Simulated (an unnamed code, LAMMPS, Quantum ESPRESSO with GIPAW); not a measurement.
# Ge4Si13O34: predicting 29Si parameters site by site

The model is an amorphous germanium-doped silica of 51 atoms, Ge4Si13O34, relaxed by DFT.

```xyz
51
Lattice="9.5236 0.1227 0.2594 0.1227 8.6078 0.3533 0.2594 0.3533 9.4046" Properties=species:S:1:pos:R:3 pbc="T T T"
Ge    2.1403    4.6817    6.0484
Ge    6.1263    0.6471    9.5084
Ge    5.7373    2.4365    5.0712
Ge    7.9224    2.8144    2.8516
Si    9.1802    6.6691    6.1181
Si    2.7974    2.9956    3.5868
Si    8.4496    5.8165    3.2564
Si    1.7367    2.2813    8.0162
Si    5.8105    3.4096    0.3543
Si    3.5000    5.2359    1.4737
Si    1.1364    1.2292    1.6429
Si    1.0175    6.9240    0.9521
Si    4.2671    0.4917    7.1532
Si    6.8417    4.9119    6.9495
Si    4.6562    6.6522    5.9062
Si    9.2232    8.8441    8.3193
Si    5.6235    7.0184    2.9465
O     6.8206    4.1886    8.3896
O     8.9149    8.0888    6.8932
O     2.1197    1.7110    2.8487
O     9.8957    1.6577    7.7391
O     4.3128    6.3951    2.2484
O     7.0207    1.8432    4.0185
O     4.3102    2.6214    4.0650
O     6.3771    3.9304    5.7340
O     3.7643    5.2926    5.7210
O     9.0901    1.6740    2.2219
O     5.8993    6.2420    6.8836
O     9.4007    6.2174    2.0108
O     1.5332    1.9559    0.2388
O     5.0472    8.4414    8.8642
O     5.4622    2.2668    9.5833
O     1.8475    3.4198    4.8514
O     3.8223    7.8548    6.6216
O     2.3033    5.9651    0.6395
O     6.8847    5.9988    2.8547
O     6.8920    3.4391    1.5662
O     1.2394    6.1748    5.9561
O     8.7715    6.7784    4.5391
O     5.2413    7.2684    4.5082
O     8.6974    4.2244    3.5837
O     1.8286    3.8598    7.5739
O     7.8511    9.1592    9.1446
O     5.4710    1.2906    6.3696
O     0.6717    7.7345    8.9210
O     2.8157    4.2400    2.5501
O     3.0371    1.4988    7.4340
O     8.3762    5.4113    6.7669
O     1.4508    8.2244    1.8416
O     4.5400    4.4148    0.5332
O     6.0368    8.3815    2.1380
```

Atoms are numbered through the whole cell, in this order.

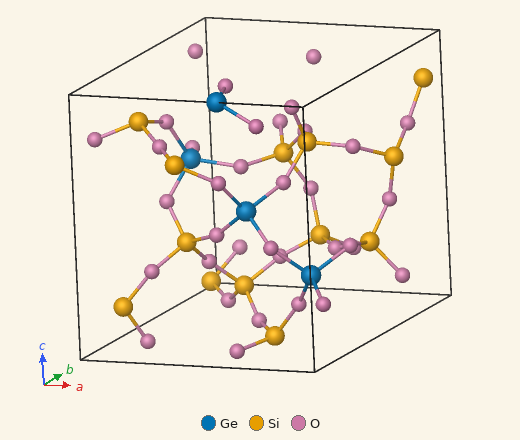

The relaxed model (germanium blue, silicon orange, oxygen pink). Bonds to atoms that aren't drawn are left out. Some periodic images of atoms are drawn too.

| atom | surroundings | further | mean bond (Å) | bridge angle (°) |
| --- | --- | --- | --- | --- |
| Si5 | Q4 | next 1 Ge, 3 Si | 1.633 | 139 |
| Si6 | Q4 | next 2 Ge, 2 Si | 1.629 | 147 |
| Si7 | Q4 | next 1 Ge, 3 Si | 1.631 | 142 |
| Si8 | Q4 | next 1 Ge, 3 Si | 1.635 | 147 |
| Si9 | Q4 | next 2 Ge, 2 Si | 1.624 | 149 |
| Si10 | Q4 | next 4 Si | 1.622 | 149 |
| Si11 | Q4 | next 1 Ge, 3 Si | 1.631 | 146 |
| Si12 | Q4 | next 4 Si | 1.628 | 147 |
| Si13 | Q4 | next 2 Ge, 2 Si | 1.633 | 140 |
| Si14 | Q4 | next 1 Ge, 3 Si | 1.624 | 144 |
| Si15 | Q4 | next 1 Ge, 3 Si | 1.634 | 137 |
| Si16 | Q4 | next 1 Ge, 3 Si | 1.638 | 150 |
| Si17 | Q4 | next 1 Ge, 3 Si | 1.625 | 145 |

**Question.** What NMR parameters does DFT with PBE give for these sites (GIPAW shieldings, PAW field gradients)?

Shifts follow from reference lines fitted to measured solids with this functional and these files. 29Si: δ = (307.6 − σ) / 1.246, zero at TMS, fitted to 11 measured sites in Al2Si2O5(OH)4, Al2SiO5, BaSiO3, Li2Si2O5, LiAlSi2O6, Mg3Si4O10(OH)2, Na2Si2O5, SiO2 and SrLi2SiO4 and others, with a scatter of 1.4 ppm (standard error over the points kept). Those crystals were relaxed in atoms and cell by the unnamed code on the PAW set used for this model (soft_1). The σ that goes into the line is σ_iso plus the shape term of a spherical sample, 7.2 ppm here. The silicon line rests on four-coordinate oxides alone. Of the shifts, some of 29Si (fitted from -108.5 to -68 ppm) lie beyond the fitted range, where the error can exceed the scatter.

σ_iso holds no macroscopic shape term. These nuclei have spin ½ and no quadrupolar coupling.

| atom | σ_iso (ppm) | span (ppm) | δ_iso (ppm) |
| --- | --- | --- | --- |
| Si5 | 425.7 | 29.0 | -100.6 |
| Si6 | 433.4 | 19.5 | -106.7 |
| Si7 | 429.5 | 10.3 | -103.6 |
| Si8 | 433.1 | 29.4 | -106.5 |
| Si9 | 435.4 | 9.6 | -108.3 |
| Si10 | 437.6 | 28.4 | -110.2 |
| Si11 | 433.0 | 19.5 | -106.4 |
| Si12 | 436.5 | 23.1 | -109.2 |
| Si13 | 424.8 | 15.9 | -99.9 |
| Si14 | 432.6 | 19.0 | -106.1 |
| Si15 | 424.1 | 16.4 | -99.3 |
| Si16 | 438.2 | 29.1 | -110.6 |
| Si17 | 432.7 | 19.6 | -106.2 |

Over the 13 sites of class Q4, δ_iso falls with the mean bridging angle, by 0.89 ppm for each degree (correlation -0.97). A cell this small, quenched at 20 K/ps, samples local units but gives no reliable shares of them. The response used a single k-point, (¼, ¼, ¼). In tests on three oxide cells of about 25 atoms that left errors of 1 to 3.5 ppm on Si and Al, under 1 ppm on B, Li and H and 5 to 12 ppm on O (r.m.s., against a shifted 2×2×2 mesh); other nuclei were not tested. Spans missed by up to 10 ppm on Si and Al and by tens of ppm on O, so none are given for anions. The reference line of 29Si has a scatter of 1.4 ppm.

Measured cost of this study's runs, whether or not they are used above (PBE, Si13Ge4O34, 51 atoms), on shared hosts:

| program | run | k-mesh | cutoff | hardware | wall time |
| --- | --- | --- | --- | --- | --- |
| unnamed code | SCF and fields at the nuclei | 2×2×2 | 420 eV | 4 threads of Arm Neoverse V2 | 41 s |

Each time is that of one step. Some steps read the files of earlier runs, which need not all be listed here.

[Logs are printed without paths, hosts, clocks, repeated set-up lines and the standing remarks that a program may print on its own settings, such as how far it seeks lower states.]

[Hosts, paths, dates, database ids (printed as entryN), source tags and the programs' standing remarks are cut or masked in the printed files.]

[Where a shifted k mesh is named, it is that of the shielding runs; field gradients and relaxations by the unnamed code can have run on the unshifted mesh.]

[This study's Quantum ESPRESSO runs used a patched development version (8.0dev).]
